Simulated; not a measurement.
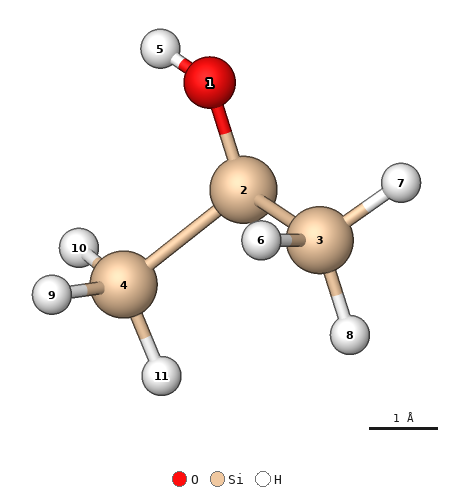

**Figure 1.** The structure (ball-and-stick view, seen at a tilt; atoms are numbered from 1 in the order of the input).

**Si3H7O: single-point calculation**

System: Si3H7O, multiplicity 2, SMILES O[Si]([SiH3])[SiH3].
Method: UKS PBE-D4/def2-SVP.

Figures and captions count atoms from 1; the log counts them from 0 in places.

What the program printed
```
Engine: dft, x86_64-unknown-linux-gnu
Functional definition: PBE
  parameter kappa = 0.804
  parameter beta = 0.06672455060314922
  exchange = pbe_x(kappa = kappa, mu = beta*pi^2/3)
  correlation = pbe_c(beta = beta)
1137 factors; their error is unknown
mean field evaluation 1: about -25763.7695 eV, gradient 3.8e1 eV
mean field evaluation 2: about -25710.6976 eV, gradient 1.1e2 eV
mean field evaluation 4: about -25769.3197 eV, gradient 6.1e0 eV
mean field evaluation 8: about -25769.6234 eV, gradient 1.2e-1 eV
mean field evaluation 16: about -25769.5234 eV, gradient 1.7e-4 eV
mean field -25769.52343033 eV, -947.0125188545 hartree, gradient 1.2e-5 eV, S^2 0.752429; 0 other end points of the search recorded, 0 dependent functions left out
the calculation of the forces begins
reference -25769.52347164 eV, -947.0125203723 hartree; 29, 28 occupied and 74, 75 virtual orbitals, 1137 factors
Total energy: -25769.79013379 eV, -947.0223200256 hartree
Atom 0 at     1.850228     0.902989    -0.803309 Å, force     0.132965    -0.079051     0.335320 eV/Å
Atom 1 at     0.591290    -0.230252    -0.644160 Å, force     0.219914     0.415156    -0.316908 eV/Å
Atom 2 at     0.479770    -0.820796     1.626153 Å, force     0.027440     0.001278     0.015369 eV/Å
Atom 3 at    -1.460544     0.561564    -1.503038 Å, force     0.009463    -0.023436     0.002093 eV/Å
Atom 4 at     1.984510     1.582465    -1.489322 Å, force    -0.368204    -0.323592    -0.044246 eV/Å
Atom 5 at     0.183510     0.353708     2.526000 Å, force     0.002812     0.002848     0.002142 eV/Å
Atom 6 at     1.769640    -1.453356     2.075178 Å, force    -0.002738     0.001268     0.005100 eV/Å
Atom 7 at    -0.632003    -1.827831     1.765180 Å, force    -0.001951    -0.004316    -0.006145 eV/Å
Atom 8 at    -1.983161     1.791091    -0.798483 Å, force    -0.005636     0.004258     0.001017 eV/Å
Atom 9 at    -1.304200     0.906935    -2.963080 Å, force    -0.000117     0.000286     0.005977 eV/Å
Atom 10 at    -2.481166    -0.539056    -1.377184 Å, force    -0.013949     0.005301     0.000281 eV/Å
Dipole moment:     0.055507     0.181387    -0.200759 e Å
```

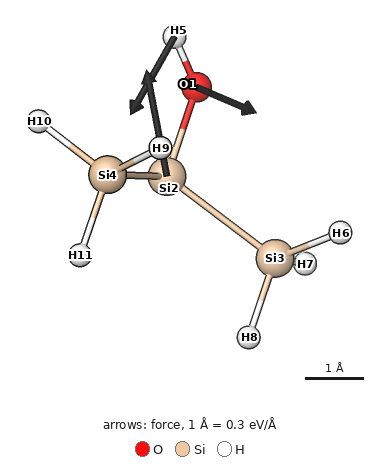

**Figure 2.** Forces on the atoms as black arrows (ball-and-stick view, seen at a tilt; atoms are numbered from 1 in the order of the input); the smallest are left out. The largest act on Si2 (0.57 eV/Å); H5 (0.49 eV/Å); O1 (0.37 eV/Å). The geometry is not a stationary point of this energy.

This output came from the following input.

Input
```yaml
crystal:
  periodic: [false, false, false]
  atoms:
    - { symbol: O, position_ang: [1.850228, 0.902989, -0.803309] }
    - { symbol: Si, position_ang: [0.59129, -0.230252, -0.64416] }
    - { symbol: Si, position_ang: [0.47977, -0.820796, 1.626153] }
    - { symbol: Si, position_ang: [-1.460544, 0.561564, -1.503038] }
    - { symbol: H, position_ang: [1.98451, 1.582465, -1.489322] }
    - { symbol: H, position_ang: [0.18351, 0.353708, 2.526] }
    - { symbol: H, position_ang: [1.76964, -1.453356, 2.075178] }
    - { symbol: H, position_ang: [-0.632003, -1.827831, 1.76518] }
    - { symbol: H, position_ang: [-1.983161, 1.791091, -0.798483] }
    - { symbol: H, position_ang: [-1.3042, 0.906935, -2.96308] }
    - { symbol: H, position_ang: [-2.481166, -0.539056, -1.377184] }
magnetization:
  spin_polarized: true
  initial_magnetization: 1
basis:
  gaussian: { orbitals: def2-SVP }
hamiltonian:
  xc: pbe
  dispersion: d4
output:
  forces: true
```

Command:
```bash
dft run input.yaml --threads 1 --pin off --max-ram 2560MiB --backend cpu --events-out ev --progress --plain --runs-dir out
```

Key numbers

```csv
quantity,value
outcome,converged
total energy,−25769.7901 eV
mean-field energy,−25769.5235 eV
⟨S²⟩,0.752
largest force (length of the vector),0.567 eV/Å
hardware,"1 thread of AMD EPYC (Zen 5), 32 GiB of memory available, shared host"
wall time,2 s
peak memory,0.18 GiB
```
